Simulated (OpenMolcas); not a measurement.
# quartet PH2: a chain of runs

Wanted: a single-point energy (UHF/3-21G), then a single-point energy (CASSCF(3,3)/3-21G), then a single-point energy (CASPT2(3,3)/3-21G), then a single-point energy (SC-NEVPT2(3,3)/3-21G), then the energy (MRCI(3,3)/3-21G) of quartet PH2. 

Program for the calculation: OpenMolcas 26.06.

### 1 The structure to begin with

The species is PH2 (3 atoms), meant as a quartet with charge 0. As SMILES of the parent species, `[PH2]`. The coordinates come from a GFN2-xTB relaxation. That shape belongs to the parent species and isn't relaxed for this state.

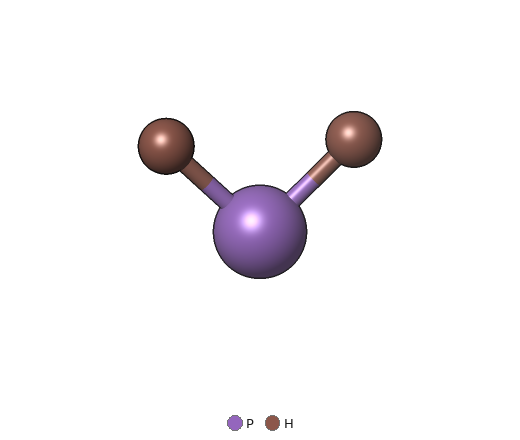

The structure, seen from a chosen angle (phosphorus purple, hydrogen brown).

### 2 The energy at UHF/3-21G (run 1)

File input.xyz:

```xyz
3

P      0.514470    -0.302750     0.252680
H      0.111510     1.027360     0.172420
H     -0.625980    -0.724620    -0.425100
```

File step1.input:

```
* H2P Hartree-Fock

&GATEWAY
 BasLib=$CurrDir
 Coord=input.xyz
 Basis=3-21G
 Group=NoSym

&SEWARD

&SCF
 UHF
 Spin=4
 Scramble=0.25
 PrOrbitals=1 1
```

The basis set 3-21G is read from a file made from the Basis Set Exchange's data (not shown).

Command:

```
$ export MOLCAS_MEM=1860
$ pymolcas step1.input > step1.log
```

Log, cut to the lines that bear on the results:

```text
--- Start Module: gateway ---
[...]
--- Stop Module: gateway /rc=_RC_ALL_IS_WELL_ ---
--- Start Module: seward ---
[...]
      Basis functions           17
--- Stop Module: seward /rc=_RC_ALL_IS_WELL_ ---
--- Start Module: scf ---
[...]
       Convergence after  15 Iterations
[...]
::    Total SCF energy                               -339.8830340622
[...]
      Total spin, S                                     1.5006293998
[...]
      Total electronic charge=   17.000000
      Total            charge=   -0.000000
[...]
      Dipole Moment (debye):
      Origin of the operator (angstrom)=    0.4673   -0.2750    0.2295
                   X=  4.9304E-01               Y= -2.9032E-01               Z=  2.4213E-01           Total=  6.2129E-01
      Quadrupole Moment (debye*angstrom):
[...]
--- Stop Module: scf /rc=_RC_ALL_IS_WELL_ ---
[...]
```

Run time: 1.5 s. Hardware: 1 thread of Arm Neoverse V2, shared host; peak memory 0.37 GiB.

### 3 The energy at CASSCF(3,3)/3-21G (run 2)

input.xyz is that of step 2.

File step2.inp:

```
&GATEWAY
BasLib=$CurrDir
Coord=input.xyz
Basis=3-21G
Group=NoSym
&SEWARD
&RASSCF
FileOrb=$CurrDir/step1.UnaOrb
Spin=4
Nactel=3 0 0
Inactive=7
Ras2=3
OrbListing=Nothing
```

The basis set 3-21G is read from a file made from the Basis Set Exchange's data (not shown).

Command:

```
$ export MOLCAS_MEM=1860
$ pymolcas step2.inp > step2.log
```

Log, cut to the lines that bear on the results:

```text
--- Start Module: gateway ---
[...]
--- Stop Module: gateway /rc=_RC_ALL_IS_WELL_ ---
--- Start Module: seward ---
[...]
      Basis functions           17
--- Stop Module: seward /rc=_RC_ALL_IS_WELL_ ---
--- Start Module: rasscf ---
[...]
      Number of active orbitals                  3
[...]
      Spin quantum number                      1.5
[...]
      Active orbitals                            3
[...]
      Number of CSFs                             1
[...]
      Number of root(s) required                 1
[...]
      Convergence after 12 iterations
[...]
      printout of CI-coefficients larger than  0.05 for root  1
      energy=    -339.881894
      conf/sym  111     Coeff  Weight
             1  uuu   1.00000 1.00000
      Natural orbitals and occupation numbers for root  1
      sym 1:   1.000000   1.000000   1.000000
      ************************************************************************************************************************
      *                                                    Final results                                                     *
[...]
::    RASSCF root number  1 Total energy:   -339.88189450
[...]
      Total electronic charge=   17.000000
      Total            charge=   -0.000000
[...]
      Dipole Moment (debye):
      Origin of the operator (angstrom)=    0.4673   -0.2750    0.2295
                   X=  5.0935E-01               Y= -2.9970E-01               Z=  2.5017E-01           Total=  6.4175E-01
      Quadrupole Moment (debye*angstrom):
[...]
--- Stop Module: rasscf /rc=_RC_ALL_IS_WELL_ ---
[...]
```

It took 1.5 s on 1 thread of Arm Neoverse V2, shared host; peak memory 0.37 GiB.

### 4 The energy at CASPT2(3,3)/3-21G (run 3)

input.xyz is that of step 3.

File step3.input:

```
* H2P CASPT2
&GATEWAY
BasLib=$CurrDir
Coord=input.xyz
Basis=3-21G
Group=NoSym
&SEWARD
&RASSCF
FileOrb=$CurrDir/step2.RasOrb
Spin=4
Nactel=3 0 0
Inactive=7
Ras2=3
OrbListing=Nothing
&CASPT2
Imaginary=0.1
Frozen=5
```

The basis set 3-21G is read from a file made from the Basis Set Exchange's data (not shown).

Command:

```
$ export MOLCAS_MEM=1860
$ pymolcas step3.input > step3.log
```

Log, cut to the lines that bear on the results:

```text
--- Start Module: gateway ---
[...]
--- Stop Module: gateway /rc=_RC_ALL_IS_WELL_ ---
[...]
      Basis functions           17
[...]
--- Start Module: rasscf ---
[...]
      Number of active orbitals                  3
[...]
      Spin quantum number                      1.5
[...]
      Active orbitals                            3
[...]
      Number of CSFs                             1
[...]
      Number of root(s) required                 1
[...]
      Convergence after  4 iterations
[...]
      printout of CI-coefficients larger than  0.05 for root  1
      energy=    -339.881894
      conf/sym  111     Coeff  Weight
             1  uuu   1.00000 1.00000
      Natural orbitals and occupation numbers for root  1
      sym 1:   1.000000   1.000000   1.000000
      ************************************************************************************************************************
      *                                                    Final results                                                     *
[...]
::    RASSCF root number  1 Total energy:   -339.88189450
[...]
      Total electronic charge=   17.000000
      Total            charge=   -0.000000
[...]
      Dipole Moment (debye):
      Origin of the operator (angstrom)=    0.4673   -0.2750    0.2295
                   X=  5.0938E-01               Y= -2.9978E-01               Z=  2.5018E-01           Total=  6.4181E-01
      Quadrupole Moment (debye*angstrom):
[...]
--- Stop Module: rasscf /rc=_RC_ALL_IS_WELL_ ---
--- Start Module: caspt2 ---
[...]
 ###    WARNING: User changed nr of frozen orbitals.                         ###
 ###############################################################################
[...]
      E2 (Variational):          -0.0389474483
      Total energy:            -339.9208419446
[...]
      Reference weight:           0.98138
[...]
::    CASPT2 Root  1     Total energy:   -339.92084194
[...]
--- Stop Module: caspt2 /rc=_RC_ALL_IS_WELL_ ---
[...]
```

It took 1.5 s on 1 thread of Arm Neoverse V2, shared host; peak memory 0.37 GiB.

(Continued in part 2 of 2.)
